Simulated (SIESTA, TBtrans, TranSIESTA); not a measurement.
# 3 layers of Pt in Fe(100), on the host's in-plane sites: electron transport, part 3 of 4

Aim: the magnetoresistance of 3 layers of Pt in Fe(100), on the host's in-plane sites. The current runs along the third cell vector; the first and last atoms are layers of the leads.

SIESTA 5.4.2, TranSIESTA 5.4.2 and TBtrans 5.4.2; LDA, numerical atomic orbitals (SZP), PseudoDojo norm-conserving files converted to PSML; Green functions with half-infinite leads (the session's first sound run).

So far. Step 2 (One principal layer of the lead): SIESTA lists orbital radii in bohr. The longest on the lead's atoms, 6.52 bohr, is 3.45 Å, so two such orbitals overlap up to 6.90 Å; the nearest atoms of layers two apart are 10.11 Å apart. The projectors of the pseudopotentials let the Hamiltonian reach a little farther than the overlap. Step 3 (The junction at zero bias, case parallel): The open region is not held to a fixed charge; it ends 1.9e-4 electron over neutrality, which is small.

### Step 4. T(E) at 0 V, case parallel

This step: LDA, numerical atomic orbitals (SZP), PseudoDojo norm-conserving files converted to PSML; open system by non-equilibrium Green functions (TBtrans 5.4.2).

With the Hamiltonian fixed, the transmission follows on an energy grid along the real axis; no further self-consistency is needed.

The input, TBT.fdf:

```
TS.Voltage 0 eV
%block TBT.k
  18 0 0 0.0
  0 18 0 0.0
  0 0 1 0.0
%endblock TBT.k
%block TBT.Contour.line
  from -1.02 eV to 1.02 eV
  delta 0.04 eV
  method mid-rule
%endblock TBT.Contour.line
TBT.T.Bulk true
TBT.DOS.Gf true
TBT.T.Eig 0
TBT.Elecs.Eta 0.0001 eV
%include DEV.fdf
```

Command:

```bash
$ OMP_NUM_THREADS=1 mpirun -n 4 tbtrans TBT.fdf > parallel.tbt0.out
```

The log of the run:

```text
[set-up: chosen lines alone; mixer, timer, moment and ruler lines and repeats of a warning are left out throughout]
                           *  WELCOME TO TBtrans  *
reinit: Reading from file TBT.fdf
reinit: System Label: DEV
tbt: Number of transport k-points = 164
tbt: Electronic temperature (reference)             =  300.0000 K
tbt: No applied bias
tbt:           >> Electrodes <<
tbt: >> Left
tbt:   Chemical shift                               =    0.000000 eV
tbt:   Electronic temperature                       =  300.000000 K
tbt:   Electrode self-energy imaginary Eta          =  0.1000E-03 eV
tbt: >> Right
tbt:   Chemical shift                               =    0.000000 eV
tbt:   Electronic temperature                       =  300.000000 K
tbt:   Electrode self-energy imaginary Eta          =  0.1000E-03 eV
ts:              >> TBtrans contour <<
 Left principal cell is perfect!
 Right principal cell is perfect!
Region (8): [A]-device
  [ 7 -- 14 ]
  [ 1 -- 6 ]
  [ 7 -- 10 ]
  [ 15 -- 20 ]
  [ 11 -- 14 ]
Region (2): [TRI] device region
tbt: [memory] sum of electrode and sparse: 6.152 MB
tbt: Estimated file size of DEV.TBT_UP.nc: 8.401 MB
[...]
Currents (ensure entire Fermi function window):
Left -> Right, V [V] / I [A]:  0.00000     V /  0.00000     A
Left -> Right, V [V] / P [W]:  0.00000     V /  0.00000     W
[...]
tbt: Estimated file size of DEV.TBT_DN.nc: 8.401 MB
[...]
Currents (ensure entire Fermi function window):
Left -> Right, V [V] / I [A]:  0.00000     V /  0.00000     A
Left -> Right, V [V] / P [W]:  0.00000     V /  0.00000     W
```

It took 3.4 min on 4 MPI ranks of Arm Neoverse V1, shared host; peak memory 0.26 GiB.

Numbers from this step:

```
transmission of spin up   : 1.055
transmission of spin down : 0.1220
open channels, spin up    : 2.071
open channels, spin down  : 0.7093
conductance               : 0.5921 G₀
conductance per area      : 5.73e14 S/m²
thermopower               : 8.074 μV/K
```

Each spin. The transmission by energy, zero at the Fermi level:

| energy (eV) | up | down |
| --- | --- | --- |
| -1.000 | 0.863 | 0.467 |
| -0.800 | 1.17 | 0.489 |
| -0.680 | 1.39 | 0.534 |
| -0.600 | 1.46 | 0.502 |
| -0.440 | 1.53 | 0.308 |
| -0.400 | 1.49 | 0.280 |
| -0.200 | 1.30 | 0.176 |
| 0.000 | 1.05 | 0.122 |
| 0.200 | 0.823 | 0.145 |
| 0.400 | 0.799 | 0.169 |
| 0.600 | 0.830 | 0.284 |
| 0.800 | 0.884 | 0.383 |
| 1.000 | 0.890 | 0.509 |

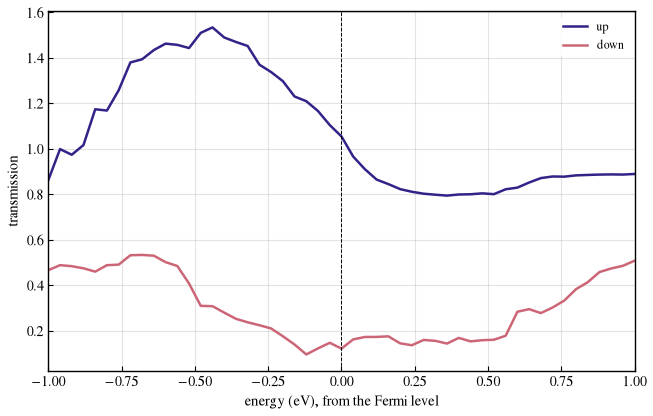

Transmission, plotted against energy.

At the mean Fermi level; k in fractions of b1, b2. Transmission by k, spin up, the first 40 of 164 rows:

| k1 | k2 | weight | t |
| --- | --- | --- | --- |
| -0.4444 | 0 | 0.006173 | 1.136 |
| -0.3889 | 0 | 0.006173 | 1.134 |
| -0.3333 | 0 | 0.006173 | 1.347 |
| -0.2778 | 0 | 0.006173 | 1.402 |
| -0.2222 | 0 | 0.006173 | 1.45 |
| -0.1667 | 0 | 0.006173 | 1.194 |
| -0.1111 | 0 | 0.006173 | 1.833 |
| -0.05556 | 0 | 0.006173 | 1.863 |
| 0 | 0 | 0.003086 | 2.497 |
| 0.5 | 0 | 0.003086 | 0.8019 |
| -0.4444 | 0.05556 | 0.006173 | 1.209 |
| -0.3889 | 0.05556 | 0.006173 | 1.048 |
| -0.3333 | 0.05556 | 0.006173 | 1.12 |
| -0.2778 | 0.05556 | 0.006173 | 1.128 |
| -0.2222 | 0.05556 | 0.006173 | 1.138 |
| -0.1667 | 0.05556 | 0.006173 | 1.851 |
| -0.1111 | 0.05556 | 0.006173 | 1.742 |
| -0.05556 | 0.05556 | 0.006173 | 1.789 |
| 0 | 0.05556 | 0.006173 | 1.863 |
| 0.05556 | 0.05556 | 0.006173 | 1.789 |
| 0.1111 | 0.05556 | 0.006173 | 1.742 |
| 0.1667 | 0.05556 | 0.006173 | 1.851 |
| 0.2222 | 0.05556 | 0.006173 | 1.138 |
| 0.2778 | 0.05556 | 0.006173 | 1.128 |
| 0.3333 | 0.05556 | 0.006173 | 1.12 |
| 0.3889 | 0.05556 | 0.006173 | 1.048 |
| 0.4444 | 0.05556 | 0.006173 | 1.209 |
| 0.5 | 0.05556 | 0.006173 | 2.33e-8 |
| -0.4444 | 0.1111 | 0.006173 | 0.6082 |
| -0.3889 | 0.1111 | 0.006173 | 0.9989 |
| -0.3333 | 0.1111 | 0.006173 | 0.9862 |
| -0.2778 | 0.1111 | 0.006173 | 0.9968 |
| -0.2222 | 0.1111 | 0.006173 | 1.052 |
| -0.1667 | 0.1111 | 0.006173 | 1.808 |
| -0.1111 | 0.1111 | 0.006173 | 1.799 |
| -0.05556 | 0.1111 | 0.006173 | 1.742 |
| 0 | 0.1111 | 0.006173 | 1.833 |
| 0.05556 | 0.1111 | 0.006173 | 1.742 |
| 0.1111 | 0.1111 | 0.006173 | 1.799 |
| 0.1667 | 0.1111 | 0.006173 | 1.808 |

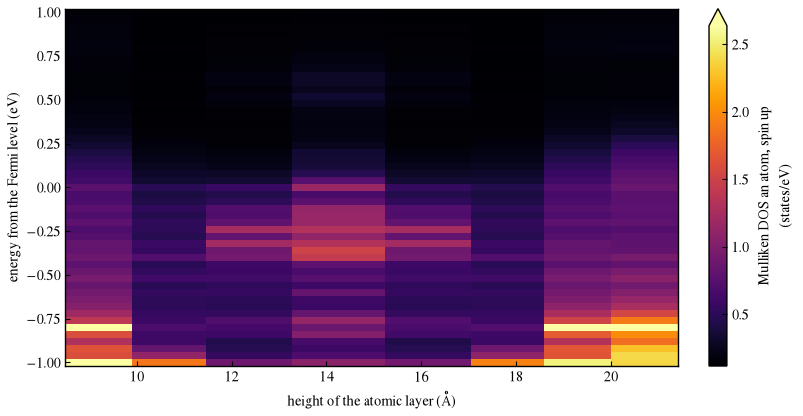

Mulliken DOS an atom, spin up over height of the atomic layer and energy from the Fermi level.

At the mean Fermi level; k in fractions of b1, b2. Transmission by k, spin down, the first 40 of 164 rows:

| k1 | k2 | weight | t |
| --- | --- | --- | --- |
| -0.4444 | 0 | 0.006173 | 0.0749 |
| -0.3889 | 0 | 0.006173 | 0.08296 |
| -0.3333 | 0 | 0.006173 | 0.2423 |
| -0.2778 | 0 | 0.006173 | 0.7023 |
| -0.2222 | 0 | 0.006173 | 0.4611 |
| -0.1667 | 0 | 0.006173 | 0.2901 |
| -0.1111 | 0 | 0.006173 | 0.2077 |
| -0.05556 | 0 | 0.006173 | 0.2148 |
| 0 | 0 | 0.003086 | 0.4764 |
| 0.5 | 0 | 0.003086 | 1.151 |
| -0.4444 | 0.05556 | 0.006173 | 1.33e-7 |
| -0.3889 | 0.05556 | 0.006173 | 0.02602 |
| -0.3333 | 0.05556 | 0.006173 | 0.008197 |
| -0.2778 | 0.05556 | 0.006173 | 0.01215 |
| -0.2222 | 0.05556 | 0.006173 | 0.1169 |
| -0.1667 | 0.05556 | 0.006173 | 0.5164 |
| -0.1111 | 0.05556 | 0.006173 | 0.3241 |
| -0.05556 | 0.05556 | 0.006173 | 0.3095 |
| 0 | 0.05556 | 0.006173 | 0.2148 |
| 0.05556 | 0.05556 | 0.006173 | 0.3095 |
| 0.1111 | 0.05556 | 0.006173 | 0.3241 |
| 0.1667 | 0.05556 | 0.006173 | 0.5164 |
| 0.2222 | 0.05556 | 0.006173 | 0.1169 |
| 0.2778 | 0.05556 | 0.006173 | 0.01215 |
| 0.3333 | 0.05556 | 0.006173 | 0.008197 |
| 0.3889 | 0.05556 | 0.006173 | 0.02602 |
| 0.4444 | 0.05556 | 0.006173 | 1.33e-7 |
| 0.5 | 0.05556 | 0.006173 | 0.5382 |
| -0.4444 | 0.1111 | 0.006173 | 5.09e-8 |
| -0.3889 | 0.1111 | 0.006173 | 1.69e-9 |
| -0.3333 | 0.1111 | 0.006173 | 4.96e-5 |
| -0.2778 | 0.1111 | 0.006173 | 7.28e-4 |
| -0.2222 | 0.1111 | 0.006173 | 0.1564 |
| -0.1667 | 0.1111 | 0.006173 | 1.006 |
| -0.1111 | 0.1111 | 0.006173 | 0.919 |
| -0.05556 | 0.1111 | 0.006173 | 0.3241 |
| 0 | 0.1111 | 0.006173 | 0.2077 |
| 0.05556 | 0.1111 | 0.006173 | 0.3241 |
| 0.1111 | 0.1111 | 0.006173 | 0.919 |
| 0.1667 | 0.1111 | 0.006173 | 1.006 |

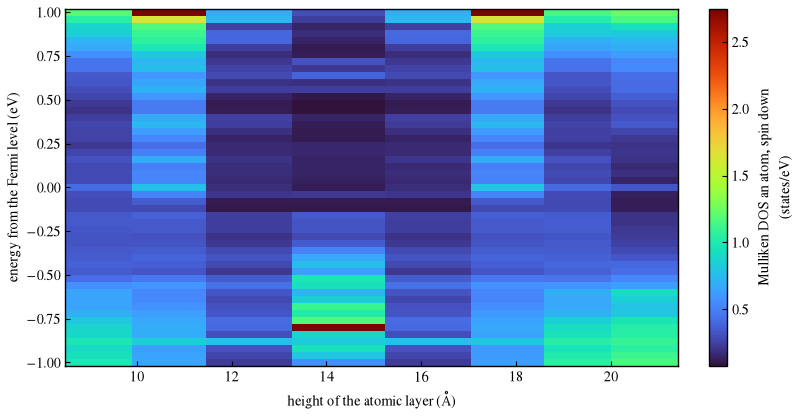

Mulliken DOS an atom, spin down over height of the atomic layer and energy from the Fermi level.

Each spin. The open channels of the lead by energy, zero at the Fermi level:

| energy (eV) | up | down |
| --- | --- | --- |
| -1.000 | 2.53 | 2.52 |
| -0.920 | 2.66 | 2.41 |
| -0.800 | 2.61 | 2.39 |
| -0.720 | 2.70 | 1.99 |
| -0.600 | 2.45 | 1.67 |
| -0.520 | 2.39 | 1.34 |
| -0.400 | 2.25 | 0.919 |
| -0.320 | 2.21 | 0.882 |
| -0.200 | 2.18 | 0.857 |
| -0.120 | 2.16 | 0.783 |
| 0.000 | 2.07 | 0.709 |
| 0.120 | 1.87 | 0.869 |
| 0.200 | 1.79 | 0.814 |
| 0.320 | 1.35 | 0.940 |
| 0.400 | 1.24 | 1.09 |
| 0.480 | 1.14 | 1.21 |
| 0.600 | 1.11 | 1.41 |
| 0.720 | 1.11 | 1.85 |
| 0.800 | 1.14 | 2.10 |
| 0.880 | 1.17 | 2.24 |
| 1.000 | 1.19 | 2.58 |

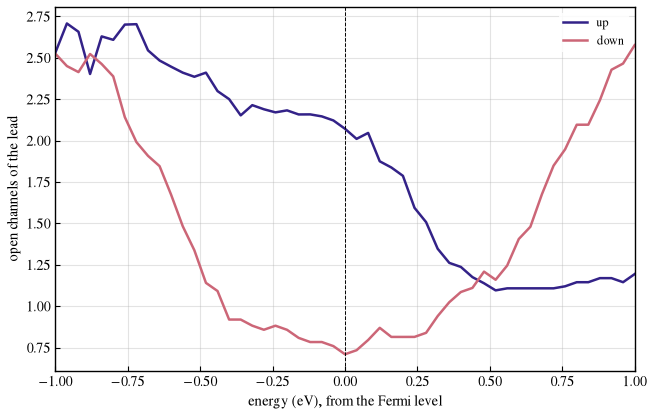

Open channels of the lead, plotted against energy.

Each spin; device region. Table of density of states by energy, zero at the Fermi level; read off at these points; values in states/eV:

| energy (eV) | up | down |
| --- | --- | --- |
| -1.000 | 14.2 | 5.51 |
| -0.880 | 7.18 | 7.11 |
| -0.800 | 13.8 | 7.76 |
| -0.760 | 8.54 | 5.91 |
| -0.640 | 5.69 | 4.61 |
| -0.520 | 6.20 | 4.02 |
| -0.400 | 7.41 | 3.13 |
| -0.280 | 5.94 | 2.17 |
| -0.160 | 5.61 | 2.46 |
| -0.040 | 4.45 | 2.38 |
| 0.000 | 5.55 | 3.18 |
| 0.040 | 4.14 | 2.21 |
| 0.160 | 2.78 | 2.71 |
| 0.280 | 1.78 | 2.17 |
| 0.400 | 1.37 | 2.77 |
| 0.520 | 1.45 | 2.50 |
| 0.640 | 1.39 | 3.24 |
| 0.760 | 1.22 | 3.83 |
| 0.880 | 1.18 | 5.65 |
| 1.000 | 1.09 | 11.0 |

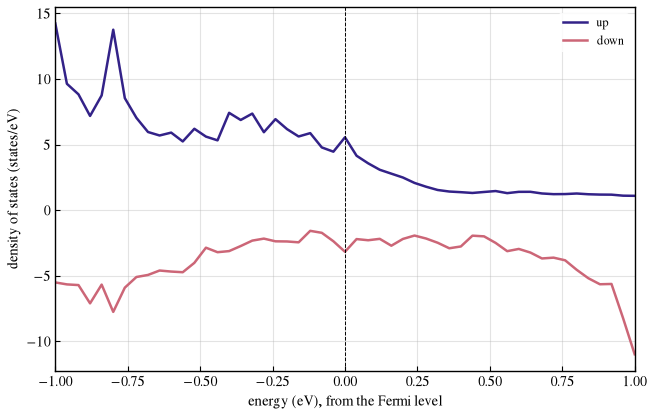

Density of states, plotted against energy. Down spins are drawn negative.

The conductance is 0.592 G0. By hand: With G0 = 2e²/h = 77.48 µS, G = 0.592 × 77.48 µS = 45.9 µS, a resistance of 21.8 kΩ a cell. Mott's formula S = −(π²k²T/3e) d ln T/dE has the factor 7.33 µV/K × eV at 300 K; T(−0.05 eV) = 1.262 and T(+0.05 eV) = 1.117 give a slope of -1.21 per eV and S ≈ 8.89 µV/K, against 8.07 from the full integral. Per area that is a resistance of 0.00175 Ω µm².

### Step 5. The second electrode, moments turned, case antiparallel

This step: LDA, numerical atomic orbitals (SZP), PseudoDojo norm-conserving files converted to PSML; periodic bulk run (SIESTA 5.4.2).

System of this step: principal layer of the right lead, moments turned. The cell holds 6 atoms: 6 Fe. Its edges and angles: a = 2.830 Å, b = 2.830 Å, c = 8.490 Å, α = 90.0°, β = 90.0°, γ = 90.0°. The structure's axis is c.

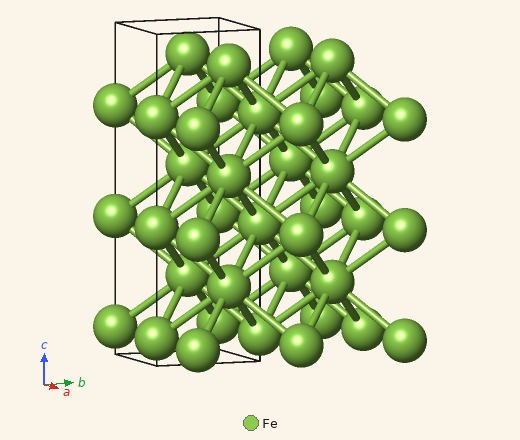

The cell of this step (iron green). 2×2×1 cells are drawn. Some periodic images of atoms are drawn too.

With opposed moments the two leads differ, so the upper one needs an electrode run of its own, started with the moments turned.

The input, ELECR.fdf:

```
SystemLabel ELECR
NumberOfAtoms 6
NumberOfSpecies 2
%block ChemicalSpeciesLabel
  1 26 Fe
  2 78 Pt
%endblock ChemicalSpeciesLabel
LatticeConstant 1.0 Ang
%block LatticeVectors
  2.830000 0.000000 0.000000
  0.000000 2.830000 0.000000
  0.000000 0.000000 8.490000
%endblock LatticeVectors
AtomicCoordinatesFormat Ang
%block AtomicCoordinatesAndAtomicSpecies
  0.000000 0.000000 0.707500 1
  1.415000 1.415000 2.122500 1
  0.000000 0.000000 3.537500 1
  1.415000 1.415000 4.952500 1
  0.000000 0.000000 6.367500 1
  1.415000 1.415000 7.782500 1
%endblock AtomicCoordinatesAndAtomicSpecies
%block DM.InitSpin
  1 -2.50
  2 -2.50
  3 -2.50
  4 -2.50
  5 -2.50
  6 -2.50
%endblock DM.InitSpin
XC.Functional LDA
XC.Authors PW92
PAO.BasisSize SZP
PAO.EnergyShift 0.01 Ry
PAO.SplitNorm 0.15
Mesh.Cutoff 300 Ry
ElectronicTemperature 300 K
Spin polarized
MaxSCFIterations 200
SCF.MustConverge true
SCF.DM.Tolerance 0.0001
SCF.H.Tolerance 0.001 eV
SCF.Mixer.Method Pulay
SCF.Mixer.Weight 0.05
SCF.Mixer.History 10
WriteMullikenPop 1
%block kgrid.MonkhorstPack
  10 0 0 0.0
  0 10 0 0.0
  0 0 12 0.0
%endblock kgrid.MonkhorstPack
Diag.ParallelOverK true
TS.HS.Save true
TS.DE.Save true
```

Command:

```bash
$ OMP_NUM_THREADS=1 mpirun -n 4 siesta ELECR.fdf > antiparallel.lead2.out
```

The log of the run:

```text
[set-up: chosen lines alone; mixer, timer, moment and ruler lines and repeats of a warning are left out throughout]
                           *  WELCOME TO SIESTA  *
reinit: Reading from file ELECR.fdf
reinit: System Label: ELECR
Semicore shell(s) with  8 electrons included in the valence for Fe
Semicore shell(s) with  8 electrons included in the valence for Pt
# WARNING: This information might be incomplete!
siesta: System type = bulk
initatomlists: Number of atoms, orbitals, and projectors:      6    78   108
redata: Spin configuration                          = collinear
redata: Mesh Cutoff                                 =   300.0000 Ry
redata: Max. number of SCF Iter                     =      200
Total number of electrons:    96.000000
siesta: k-grid: Number of k-points = 660
Attempting to read DM from file... Failed...
InitMesh: MESH = 30 x 30 x 90 = 81000
InitMesh: Mesh cutoff (required, used) =   300.000   310.579 Ry
[...]
iscf     Eharris(eV)        E_KS(eV)     FreeEng(eV)     dDmax    Ef(eV) dHmax(eV)
   scf:    1   -20403.514075   -20433.630675   -20433.642012  0.892405 -2.418924  6.952719
   scf:    2   -20435.652995   -20434.656675   -20434.668027  0.015292 -2.642607  6.241725
   scf:    3   -20440.371730   -20438.886925   -20438.900231  0.115408 -4.571103  0.361122
   scf:    4   -20438.927331   -20438.915650   -20438.928371  0.007325 -4.439585  0.199176
   scf:    5   -20438.946109   -20438.930366   -20438.942606  0.013278 -4.361759  0.208582
   scf:    6   -20438.936054   -20438.933354   -20438.945715  0.002438 -4.385398  0.171719
   scf:    7   -20438.940498   -20438.937546   -20438.949920  0.003462 -4.421662  0.020630
   scf:    8   -20438.937553   -20438.937560   -20438.949941  0.000289 -4.426211  0.008990
   scf:    9   -20438.937831   -20438.937685   -20438.950037  0.000843 -4.423076  0.003821
   scf:   10   -20438.937702   -20438.937693   -20438.950042  0.000087 -4.422820  0.003314
   scf:   11   -20438.937730   -20438.937710   -20438.950053  0.000272 -4.422299  0.002231
   scf:   12   -20438.937717   -20438.937714   -20438.950054  0.000153 -4.421032  0.001796
   scf:   13   -20438.937712   -20438.937713   -20438.950054  0.000025 -4.421538  0.000241
SCF Convergence by DM+H criterion
max |DM_out - DM_in|         :     0.0000253799
max |H_out - H_in|      (eV) :     0.0002409643
SCF cycle converged after 13 iterations
[...]
siesta: E_KS(eV) =           -20438.9377
[...]
Max    0.000000    constrained
[...]
siesta: Final energy (eV):
siesta:  Band Struct. =   -3452.007362
siesta:       Kinetic =    9452.624998
siesta:       Hartree =    5035.449173
siesta:         Edftu =       0.000000
siesta:       Eso     =       0.000000
siesta:    Ext. field =       0.000000
siesta:         Exch. =   -2654.343790
siesta:         Corr. =    -221.745310
siesta:     Bulk bias =       0.000000
siesta:   Exch.-corr. =   -2876.089101
siesta:  Ion-electron =  -20070.289880
siesta:       Ion-ion =  -11980.632904
siesta:       Ekinion =       0.000000
siesta: D3 dispersion =       0.000000
siesta:         Total =  -20438.937713
siesta:         Fermi =      -4.421538
[...]
WARNING: BASIS_ENTHALPY and BASIS_HARRIS_ENTHALPY files are deprecated. They will be removed in future releases.
[...]
Mulliken Atomic Populations:
Atom #   charge [q] valence [e]      Sz [e]  Species
     1    -0.000000   16.000000   -2.108322  Fe
     2    -0.000000   16.000000   -2.108322  Fe
     3    -0.000000   16.000000   -2.108322  Fe
     4     0.000000   16.000000   -2.108322  Fe
     5     0.000000   16.000000   -2.108322  Fe
     6     0.000000   16.000000   -2.108322  Fe
-------------------------------------------
 Total    -0.000000              -12.649932
[...]
Job completed
Job completed
```

Run time: 34 s. Hardware: 4 MPI ranks; peak memory 0.72 GiB.

This step gave:

- orbitals: 78

[end of part 3 of 4]

[Logs are printed without paths, hosts, clocks, repeated set-up lines and the standing remarks that a program may print on its own settings, such as how far it seeks lower states.]

[Hosts, paths, dates, database ids (printed as entryN), source tags and the programs' standing remarks are cut or masked in the printed files.]

[The hand estimate by Mott's formula is printed only where it lies within 25 % of the full integral.]
